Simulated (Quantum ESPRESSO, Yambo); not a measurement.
# A GW chain in Yambo: WS2 (multilayer of trigonal-prismatic sheets), part 3 of 3

Aim: the G0W0 gap of WS2 (multilayer of trigonal-prismatic sheets) on PBE, step by step.

Quantum ESPRESSO 7.5 and Yambo 5.3.0; PBE and many-body steps on it, plane waves. Known limits of the many-body steps: not at the basis limit; no spin-orbit coupling.

So far. Step 3 (Bands along the symmetry lines): The gap is 1.396 eV, as in the run before at this level. Step 4 (Empty states on the mesh, 9×9×1 mesh, 135 bands): On this mesh the gap is 1.492 eV. The earlier step found 1.396 eV, so this mesh misses an edge.

## (6) Screening and self-energy, 9×9×1 mesh, 135 bands, screening to 108.8 eV

Now the one-shot GW correction: screening in the RPA, then the self-energy of the levels asked for.

This step: G0W0 on PBE, plane waves, norm-conserving pseudopotentials.

The input, gw1.in:

```
HF_and_locXC
gw0
dyson
ppa
em1d
rim_cut
rim_w
RandQpts= 3000000
RandGvec= 100 RL
CUTGeo= "slab z"
RandGvecW= 9 RL
EXXRLvcs= 62 Ry
VXCRLvcs= 248 Ry
Chimod= "HARTREE"
% BndsRnXp
 1 | 135 |
%
NGsBlkXp= 8 Ry
% LongDrXp
 1 | 1 | 0 |
%
% GbndRnge
 1 | 135 |
%
DysSolver= "n"
ExtendOut
PPAPntXp= 27.21138 eV
% QPkrange
 1 | 1 | 25 | 28 |
 7 | 7 | 25 | 28 |
 12 | 12 | 25 | 28 |
%
```

On the command line:

```
> OMP_NUM_THREADS=2 mpirun -n 4 yambo -F gw1.in -J gw1 -C gw1 > gw1.log
```

The program printed:

```text
 Yambo, version 5.3.0

 [02] CORE Variables Setup
 =========================

  [... cell, symmetries and grids as in the set-up ...]

  [02.05] Energies & Occupations
  ==============================

  [X] === General ===
  [X] Electronic Temperature                        :  0.000000  0.000000 [eV K]
  [X] Bosonic    Temperature                        :  0.000000  0.000000 [eV K]
  [X] Finite Temperature mode                       : no
  [X] El. density                                   :  0.22288E+24 [cm-3]
  [X] Fermi Level                                   :  2.360527 [eV]

  [X] === Gaps and Widths ===
  [X] Conduction Band Min                           :  1.491594 [eV]
  [X] Valence Band Max                              :  0.000000 [eV]
  [X] Filled Bands                                  :  26
  [X] Empty Bands                                   :   27  135
  [X] Direct Gap                                    :  1.874238 [eV]
  [X] Direct Gap localized at k                     :  12
  [X] Indirect Gap                                  :  1.491594 [eV]
  [X] Indirect Gap between kpts                     :   1   7
  [X] Last valence band width                       :  1.549294 [eV]
  [X] 1st conduction band width                     :  1.036609 [eV]

 [03] Transferred momenta grid and indexing
 ==========================================

 IBZ Q-points                                      :  12
 BZ  Q-points                                      :   81

 K/Q-points units:
 rlu = crystal or reduced units; cc = cartesian coordinates; iku = interal k-units

 Q [ 1]         [rlu]:  0.000000  0.000000  0.000000
 Q [ 2]         [rlu]: -0.30989E-18  0.11111       0.0000
 Q [ 3]         [rlu]: -0.61978E-18  0.22222       0.0000
 Q [ 4]         [rlu]: -0.92967E-18  0.33333       0.0000
 Q [ 5]         [rlu]: -0.12396E-17  0.44444       0.0000
 Q [ 6]         [rlu]:  0.111111  0.111111  0.000000
 Q [ 7]         [rlu]:  0.111111  0.222222  0.000000
 Q [ 8]         [rlu]:  0.111111  0.333333  0.000000
 Q [ 9]         [rlu]:  0.111111  0.444444  0.000000
 Q [10]         [rlu]:  0.222222  0.222222  0.000000
 Q [11]         [rlu]:  0.222222  0.333333  0.000000
 Q [12]         [rlu]:  0.333333  0.333333  0.000000

 [04] Coloumb potential Random Integration (RIM)
 ===============================================

 Performing RIM of v_slab

  [04.01] RIM initialization
  ==========================

  * Diagonal components only detected *

  8 x (sBL volume)        :  0.015560 [a.u.]
  sBZ random points       :  3000000
  Points outside the sBZ  :  24000829
  RL volume               :  0.157544 [a.u.]
  Integrated volume       :  0.157538 [a.u.]

  [04.02] RIM integrals
  =====================

  Gamma point sphere radius             :  0.031710 [a.u.]
  Points outside the sphere             :  2398884
  [Int_sBZ(q=0) 1/q^2]*(Vol_sBZ)^(-1/3) =:  7.637370
                                 should be <:  7.795600

  Summary of Coulomb integrals for non-metallic bands |Q|[au] RIM/Bare

  Q [1] 0.100000E-4 0.979703 * Q [2] 0.135047 1.092704
  Q [6] 0.233908 1.044800 * Q [3] 0.270094 1.034615
  Q [7] 0.357300 1.020239 * Q [4] 0.405140 1.015706
  Q [10] 0.467816 1.011773 * Q [8] 0.486918 1.010842
  Q [5] 0.540187 1.008769 * Q [11] 0.588655 1.007390
  Q [9] 0.618862 1.006667 * Q [12] 0.701724 1.005184
  Non-periodic chartesian directions : none
  Optical renormalization            :  51.02261 [au]
  Polarizability dimension           : length

 [05] Coloumb potential CutOffslab
 =================================

 Cut directionsZ
 Slab Cutoff:Z
 Symmetry test passed : yes

 [06] Dipoles
 ============

  [06.01] Setup: observables and procedures
  =========================================

  [WARNING] [x,Vnl] slows the Dipoles computation. To neglect it rename the ns.kb_pp file

 [07] Dynamic Dielectric Matrix (PPA)
 ====================================

 [WR./gw1//ndb.pp]---------------------------------------------------------------
  Brillouin Zone Q/K grids (IBZ/BZ)                :   12   81   12   81
  RL vectors                                       :  16585 [WF]
  Coulomb cutoff potential                         : slab z
  Electronic Temperature                           :  0.000000 [K]
  Bosonic    Temperature                           :  0.000000 [K]
  PPA    diel. fun.  energies                      : Perdew, Burke & Ernzerhof(X)+Perdew, Burke & Ernzerhof(C)
  wavefunctions                                    : Perdew, Burke & Ernzerhof(X)+Perdew, Burke & Ernzerhof(C)
  Global Gauge                                     : length
  X matrix size                                    :   617
  X band range                                     :    1  135
  X e/h energy range                               : -1.000000 -1.000000 [eV]
  X Time ordering                                  : R
  X Hxc Kernel                                     : HARTREE
  X Drude frequency                                :  0.000000  0.000000
  X poles                                          :  100.0000 [o/o]
  RL vectors in the sum                            :  16585
  [r,Vnl] included                                 : yes
  Field direction                                  :  0.707107E-5  0.707107E-5   0.00000
  BZ energy Double Grid                            : no
  BZ energy DbGd points                            : 0
  BZ Q point size factor                           : -1.000000
  X Optical Averaged directions                    : none

 [08] Local Exchange-Correlation + Non-Local Fock
 ================================================

 [VXC] Plane waves :  103641
 [EXS] Plane waves :  13071

 QP @ state[ 1 ] K range:  1  1
 QP @ state[ 1 ] b range:  25  28
 QP @ state[ 2 ] K range:   7   7
 QP @ state[ 2 ] b range:  25  28
 QP @ state[ 3 ] K range:  12  12
 QP @ state[ 3 ] b range:  25  28

 [xc] Functional : Perdew, Burke & Ernzerhof(X)+Perdew, Burke & Ernzerhof(C)
 [xc] LIBXC used to calculate xc functional
  PP Number of Atomic Species                      :  2
  NLCC RL compoments                               :  103641
  PP Number of Atomic Species                      :  2
  NLCC RL compoments                               :  103641

 [xc] E_xc :  -24.44515 [Ha]
      E_xc :  -48.89030 [Ry]

  Local XC kind (lXC) : Perdew, Burke & Ernzerhof(X)+Perdew, Burke & Ernzerhof(C)
  Non-Local XC kind (nlXC) : Hartree-Fock

  Corrections @ K [1] :  [eV]
 <25|nlXC|25> = -15.41101 -0.52406E-17 <25|lXC|25> = -14.39957  0.37763E-15
 <26|nlXC|26> = -15.88360 -0.75879E-17 <26|lXC|26> = -15.19587  0.18882E-15
 <27|nlXC|27> = -10.59955 -0.13511E-17 <27|lXC|27> = -15.18507 -0.37763E-15
 <28|nlXC|28> = -10.59955 -0.10336E-17 <28|lXC|28> = -15.18507 -0.94408E-16

  Corrections @ K [7] :  [eV]
 <25|nlXC|25> = -16.42378  0.31659E-17 <25|lXC|25> = -15.06489 -0.94408E-16
 <26|nlXC|26> = -16.43810  0.51031E-17 <26|lXC|26> = -15.12070  0.29503E-16
 <27|nlXC|27> = -10.29551 -0.18850E-18 <27|lXC|27> = -14.43750  0.94408E-16
 <28|nlXC|28> = -10.56138  0.12566E-18 <28|lXC|28> = -14.95311 -0.18882E-15

  Corrections @ K [12] :  [eV]
 <25|nlXC|25> = -15.54161  0.96565E-17 <25|lXC|25> = -15.07956 -0.98754E-33
 <26|nlXC|26> = -15.70573 -0.90490E-17 <26|lXC|26> = -15.30581 -0.47204E-16
 <27|nlXC|27> = -12.10194 -0.24356E-17 <27|lXC|27> = -16.36236  0.94408E-16
 <28|nlXC|28> = -12.10193 -0.24209E-18 <28|lXC|28> = -16.36235  0.18882E-15

  [08.01] Hartree-Fock occupations report
  =======================================

  [Hartree-Fock] === General ===
  [Hartree-Fock] Electronic Temperature             :  0.000000  0.000000 [eV K]
  [Hartree-Fock] Bosonic    Temperature             :  0.000000  0.000000 [eV K]
  [Hartree-Fock] Finite Temperature mode            : no
  [Hartree-Fock] El. density                        :  0.22288E+24 [cm-3]
  [Hartree-Fock] Fermi Level                        :  2.360527 [eV]

  [Hartree-Fock] === Gaps and Widths ===
  [Hartree-Fock] Conduction Band Min                :  1.650244 [eV]
  [Hartree-Fock] Valence Band Max                   : -0.287591 [eV]
  [Hartree-Fock] Filled Bands                       :  26
  [Hartree-Fock] Empty Bands                        :   27  135
  [Hartree-Fock] Direct Gap                         :  2.493613 [eV]
  [Hartree-Fock] Direct Gap localized at k          :  2
  [Hartree-Fock] Indirect Gap                       :  1.937834 [eV]
  [Hartree-Fock] Indirect Gap between kpts          :   2  10
  [Hartree-Fock] Last valence band width            :  2.331510 [eV]
  [Hartree-Fock] 1st conduction band width          :  5.463483 [eV]

 [09] Dyson equation: Newton solver
 ==================================

  [09.01] RIM-W interpolation
  ===========================

  [WARNING] RIM-W works only for 2D semiconductors with slab cutoff
  Found compatible q grid: 2D
  q_min[ 1 ]:  0.11111      0.89025E-12   0.0000     [rlu]
   0.111111  0.055556  0.000000 [iku]
  q_min[ 2 ]:  0.46900E-11  0.11111       0.0000     [rlu]
   0.46900E-11  0.11111       0.0000     [iku]
  G-vectors :   9
  G-vectors loaded:   69
  Number of interpolated frequencies:  2

  Evaluating coefficients q = 0
  Evaluating coefficients q = 0

  [09.02] RIM-W integrals
  =======================

  8 x (sBL volume)        :  0.015560 [a.u.]
  sBZ random points       :  3000000
  Points outside the sBZ  :  24000829
  RL volume               :  0.157544 [a.u.]
  Integrated volume       :  0.157538 [a.u.]

  [09.03] RIM integrals
  =====================

  Comparison between head Wc = W - v averages: < Wc > [au] RIM-W/RIM

   < -Wc [Q = 1] > 0.291454E-1 0.689223E-4 * < -Wc [Q = 2] > 0.003624 0.003498
   < -Wc [Q = 3] > 0.673668E-3 0.663675E-3 * < -Wc [Q = 4] > 0.250564E-3 0.248913E-3
   < -Wc [Q = 5] > 0.121732E-3 0.121237E-3 * < -Wc [Q = 6] > 0.956983E-3 0.938415E-3
   < -Wc [Q = 7] > 0.341019E-3 0.338352E-3 * < -Wc [Q = 8] > 0.158737E-3 0.158074E-3
   < -Wc [Q = 9] > 0.855425E-4 0.852908E-4 * < -Wc [Q = 10] > 0.175754E-3 0.175019E-3
   < -Wc [Q = 11] > 0.978930E-4 0.976294E-4 * < -Wc [Q = 12] > 0.612873E-4 0.611671E-4

  Comparison between head Wc = W - v averages: < Wc > [au] RIM-W/RIM

   < -Wc [G = 1,G`=0] > 0.291454E-1 0.689223E-4 * < -Wc [G = 2,G`=0] >-0.002015 0.000000
   < -Wc [G = 3,G`=0] >-0.002015 0.000000 * < -Wc [G = 4,G`=0] >-0.118988E-3  0.00000
   < -Wc [G = 5,G`=0] >-0.118991E-3  0.00000 * < -Wc [G = 6,G`=0] > 0.189871E-3  0.00000
   < -Wc [G = 7,G`=0] > 0.189876E-3  0.00000 * < -Wc [G = 8,G`=0] > 0.285708E-5  0.00000
   < -Wc [G = 9,G`=0] > 0.285676E-5  0.00000

 [10] G0W0 (W PPA)
 =================

 [  GW  ] Bands range     :    1  135
 [GW/PPA] G damping       :  0.100000 [eV]

 QP @ state[ 1 ] K range:  1  1
 QP @ state[ 1 ] b range:  25  28
 QP @ state[ 2 ] K range:   7   7
 QP @ state[ 2 ] b range:  25  28
 QP @ state[ 3 ] K range:  12  12
 QP @ state[ 3 ] b range:  25  28

  Sc/G bands                                       :    1  135
  Sc/G damping                                     :  0.100000 ev
  Sc bands terminator                              : no
  Sx RL components                                 :  13071

  QP @ state[ 1 ] K range                          :  1  1
  QP @ state[ 1 ] b range                          :  25  28
  QP @ state[ 2 ] K range                          :   7   7
  QP @ state[ 2 ] b range                          :  25  28
  QP @ state[ 3 ] K range                          :  12  12
  QP @ state[ 3 ] b range                          :  25  28
  GF energies kind                                 : Perdew, Burke & Ernzerhof(X)+Perdew, Burke & Ernzerhof(C)
  GF WF`s kind                                     : Perdew, Burke & Ernzerhof(X)+Perdew, Burke & Ernzerhof(C)
  Xs energies kind                                 : Perdew, Burke & Ernzerhof(X)+Perdew, Burke & Ernzerhof(C)
  Xs WF`s kind                                     : Perdew, Burke & Ernzerhof(X)+Perdew, Burke & Ernzerhof(C)

 [14] Game Over & Game summary
```

Hardware: 4 MPI ranks of Arm Neoverse V1, shared host.

This step gave:

```yaml
g0w0_gap_on_the_points_computed: 2.136 eV
starting_gap_on_the_mesh: 1.492 eV
k_of_the_valence_top: 0, 0, 0
k_of_the_conduction_bottom: 0.1111, 0.2222, 0
least_direct_g0w0_gap_on_the_computed_points: 2.705 eV
z_at_the_valence_top: 0.7675
z_at_the_conduction_bottom: 0.7718
```

The gap on the mesh goes from 1.49 eV to 2.14 eV, a correction of +0.64 eV. The start differs from the 1.40 eV found before because the two sample other k points.

Limits: finite bands, cutoff and mesh; no spin-orbit coupling. v1 is the top filled band, c1 the lowest empty one. Levels before and after the correction, in eV, zero at the valence-band top of each column:

|  | conduction bottom | valence top |
| --- | --- | --- |
| Kohn-Sham | 1.49 | 0.00 |
| G0W0 | 2.14 | 0.00 |

|  | level | energy (eV) |
| --- | --- | --- |
| Kohn-Sham | Γ v2 | -0.707 |
| Kohn-Sham | Γ v1 | 0.000 |
| Kohn-Sham | Γ c1-c2 | 2.528 |
| Kohn-Sham | (0.111 0.222 0) v2 | -1.341 |
| Kohn-Sham | (0.111 0.222 0) v1 | -1.302 |
| Kohn-Sham | (0.111 0.222 0) c1 | 1.492 |
| Kohn-Sham | (0.111 0.222 0) c2 | 1.902 |
| G0W0 | Γ v2 | -0.800 |
| G0W0 | Γ v1 | 0.000 |
| G0W0 | Γ c1-c2 | 3.266 |
| G0W0 | (0.111 0.222 0) v2 | -1.384 |
| G0W0 | (0.111 0.222 0) v1 | -1.325 |
| G0W0 | (0.111 0.222 0) c1 | 2.136 |
| G0W0 | (0.111 0.222 0) c2 | 2.632 |

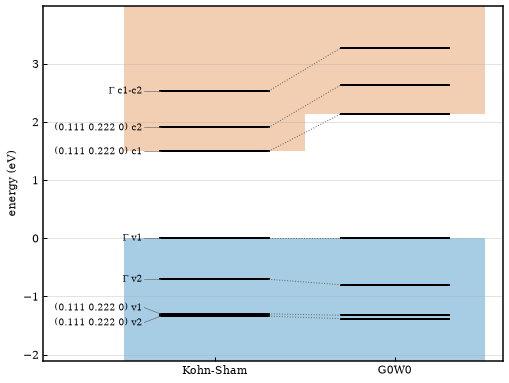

Levels before and after the correction. Shaded: valence and conduction bands.

## (7) Where the time went

Times are wall times on the hardware named with each run, good to a factor of about two.

| step | time | memory (GiB) |
| --- | --- | --- |
| ground state | 39 s | 1.2 |
| bands along the symmetry lines | 14 s | 1.0 |
| empty states on the mesh | 41 s | 1.1 |

## (8) Summary of results

```yaml
pbe_gap: 1.40 eV, indirect
g0w0_gap_on_the_mesh: 2.14 eV
g0w0_gap_over_the_zone_rigid_shift: 2.04 eV
gw_settings: 9×9×1 mesh, 135 bands, screening to 108.8 eV, Godby-Needs plasmon pole
known_limits: not at the basis limit; no spin-orbit coupling
```

In words: G0W0 moves the gap on the mesh from 1.49 eV to 2.14 eV (+0.64 eV), with Z of 0.77 and 0.77 at the edges. The mesh misses the band edges by 0.10 eV in all; a rigid shift gives 2.04 eV for the zone. Only 3 of the mesh's irreducible points were corrected, so a valley elsewhere could overtake. The dearest step here is «screening and self-energy». Bands and cutoff are finite, so the gap is not at the basis limit. The miss can reach some tenths of an eV and take either sign; the mesh is an error of its own. In the G0W0 run levels were corrected at 3 k points alone, so a gap called «on the mesh» is the least over those, and an edge elsewhere would be missed. A denser mesh or path gives a starting gap of 1.40 eV: the GW mesh misses a band edge, so its gaps are not the fundamental one. The many-body steps are scalar-relativistic: spin-orbit coupling is not in them.

[Paths, hosts, dates, memory and timing lines, banners, echoed tables and standing remarks are left out of the program output.]

[Logs are printed without paths, hosts, clocks, repeated set-up lines and the standing remarks that a program may print on its own settings, such as how far it seeks lower states.]

[Runs of the session that timed out or met a known fault of the program may be left out.]

[Hosts, paths, dates, database ids (printed as entryN), source tags and the programs' standing remarks are cut or masked in the printed files.]
